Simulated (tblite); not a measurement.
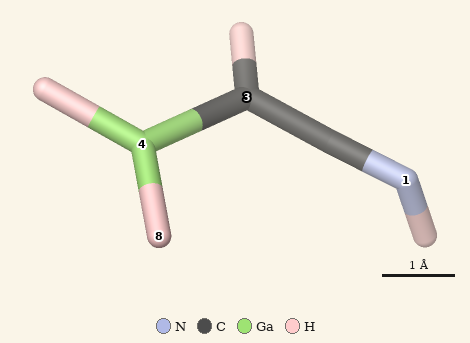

Fig. 1: The structure as given in the input (stick view, seen at a tilt; atoms are numbered from 1 in the order of the input). Sticks mark near contacts.

**Energy and gradient calculation, with input and output: C2H4GaN**

The run: energy and gradient calculation of C2H4GaN, multiplicity 3, SMILES N=C=[CH][GaH2]. Method and program: GFN1-xTB, U-SCC (tblite 0.8.0).

The geometry is that of the parent species in another charge or spin state. The geometry comes from this level: PBE0-D4/def2-TZVP.

Input file (xtb_job.py):
```python
import json
import numpy as np
from tblite.interface import Calculator
from tblite.interface import symbols_to_numbers

symbols = list(map(str, np.loadtxt("geom.xyz", skiprows=2, usecols=0, dtype=str, ndmin=1)))
numbers = np.array(symbols_to_numbers(symbols))
positions = np.loadtxt("geom.xyz", skiprows=2, usecols=(1, 2, 3), ndmin=2) / 0.529177210903

tb = Calculator("GFN1-xTB", numbers, positions, charge=0, uhf=2)
tb.set("accuracy", 0.1)
tb.add("spin-polarization", 1.0)
result = tb.singlepoint()

print(f"E(total): {result.get('energy') * 2625.4996:.8f} kJ/mol")
eps = np.atleast_2d(result.get("orbital-energies")) * 27.211386
occ = np.atleast_2d(result.get("orbital-occupations"))
filled = occ.sum(axis=0) if eps.shape[0] == 1 else occ[0]
homo = np.nonzero(filled > 0.5)[0].max()
print("  MO   occupation   energy/eV")
for i in range(max(0, homo - 4), min(eps.shape[1], homo + 5)):
    print(f"{i + 1:4d} {filled[i]:10.4f} {eps[0, i]:12.4f}")
mu = result.get("dipole") * 2.541746
print(f"dipole: {np.linalg.norm(mu):.4f} D, components " + " ".join(f"{c:.4f}" for c in mu))
q = result.get("charges")
g = result.get("gradient")
print("atom     charge      dE/dx        dE/dy        dE/dz   (Eh/bohr)")
for i, s in enumerate(symbols):
    print(f"{s:<2}{i + 1:<3} {q[i]:9.4f} {g[i, 0]:12.7f} {g[i, 1]:12.7f} {g[i, 2]:12.7f}")
print(f"gradient norm {np.linalg.norm(g):.6f} Eh/bohr")
out = {k: np.asarray(result.get(k)).tolist() for k in ("energy", "gradient", "charges", "dipole", "orbital-energies", "orbital-occupations")}
out.update(symbols=symbols, positions=(positions * 0.529177210903).tolist())
json.dump(out, open("results.json", "w"))
```

File geom.xyz:
```
8

N      0.336900     2.061700    -0.854600
C      0.365600     1.114900    -0.096000
C      0.472300     0.025700     0.622800
Ga    -0.381300    -1.593600     0.007200
H     -0.411400     2.740600    -0.770200
H      1.040500     0.073900     1.545200
H     -0.231900    -2.886400     0.876300
H     -1.190600    -1.536800    -1.330700
```

Hardware: 1 thread of Intel Xeon @ 2.50GHz (Skylake/Cascade Lake), 189 GiB of memory available, shared host.

Launched with:
```bash
python xtb_job.py
```

Log:
```
------------------------------------------------------------
  cycle        total energy    energy error   density error
------------------------------------------------------------
      1     -10.59442131258  -1.0765403E+01   4.5099813E-01
      2     -10.64302493522  -4.8603623E-02   2.7529006E-01
      3     -10.63724922020   5.7757150E-03   1.4375963E-01
      4     -10.66762023612  -3.0371016E-02   2.6021788E-02
      5     -10.66814194321  -5.2170710E-04   9.5500000E-03
      6     -10.66824701890  -1.0507568E-04   6.2415123E-03
      7     -10.66826675254  -1.9733644E-05   2.7801654E-03
      8     -10.66827270618  -5.9536366E-06   8.4347765E-04
      9     -10.66827307649  -3.7031349E-07   5.3358768E-04
     10     -10.66827350763  -4.3113478E-07   1.0674815E-04
     11     -10.66827352568  -1.8049533E-08   2.6796846E-05
     12     -10.66827352620  -5.2430593E-10   2.1246760E-05
     13     -10.66827352709  -8.9330676E-10   4.0992763E-06
     14     -10.66827352710  -1.0166090E-11   2.4398247E-06
     15     -10.66827352711  -9.5141672E-12   7.5555134E-07
------------------------------------------------------------

 total:                                   0.015 sec
E(total): -28009.54787813 kJ/mol
  MO   occupation   energy/eV
   7     1.0000     -13.5830
   8     1.0000     -12.2608
   9     1.0000     -12.0919
  10     1.0000     -11.6579
  11     0.9884      -6.5066
  12     0.0116      -6.2768
  13     0.0000      -4.3293
  14     0.0000      -4.2252
  15     0.0000      -3.3931
dipole: 1.9449 D, components -0.6807 1.1779 1.3899
atom     charge      dE/dx        dE/dy        dE/dz   (Eh/bohr)
N 1     -0.3825    0.0295412   -0.0925660    0.0527628
C 2      0.0977   -0.0149173    0.0392100   -0.0400516
C 3     -0.0730   -0.0104459    0.0176067   -0.0220704
Ga4      0.3342    0.0129790    0.0267052    0.0062189
H 5      0.2547   -0.0136347   -0.0032886    0.0152645
H 6      0.0376   -0.0057972    0.0018086   -0.0117207
H 7     -0.1412    0.0004687    0.0098156   -0.0031482
H 8     -0.1276    0.0018062    0.0007085    0.0027447
gradient norm 0.134675 Eh/bohr
```

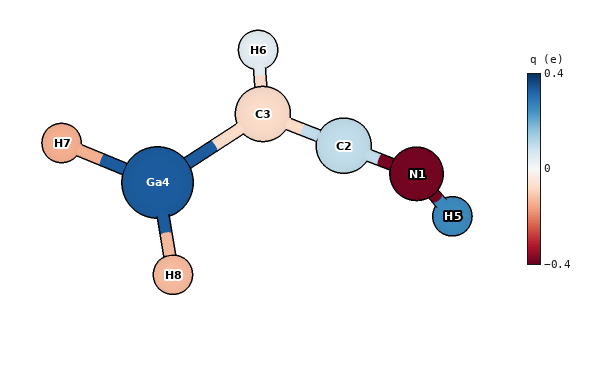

Fig. 2: Mulliken charges, as the colour of each atom (ball-and-stick view, seen at a tilt; atoms are numbered from 1 in the order of the input). By element: N −0.38, C −0.07 to +0.10, Ga +0.33 and H −0.14 to +0.25 e.

Key numbers:

- outcome: converged
- total energy: −10.668274 hartree
- basis functions: 29
- largest force: 5.686 eV/Å
- dipole moment: 1.94 D
- peak memory: 0.067 GiB

The tblite run behind this (8 atoms in its input) took 0.36 s (wall time) on one thread of Intel Xeon at 2.5 GHz (Skylake/Cascade Lake). The machine was shared, so the time is rough.
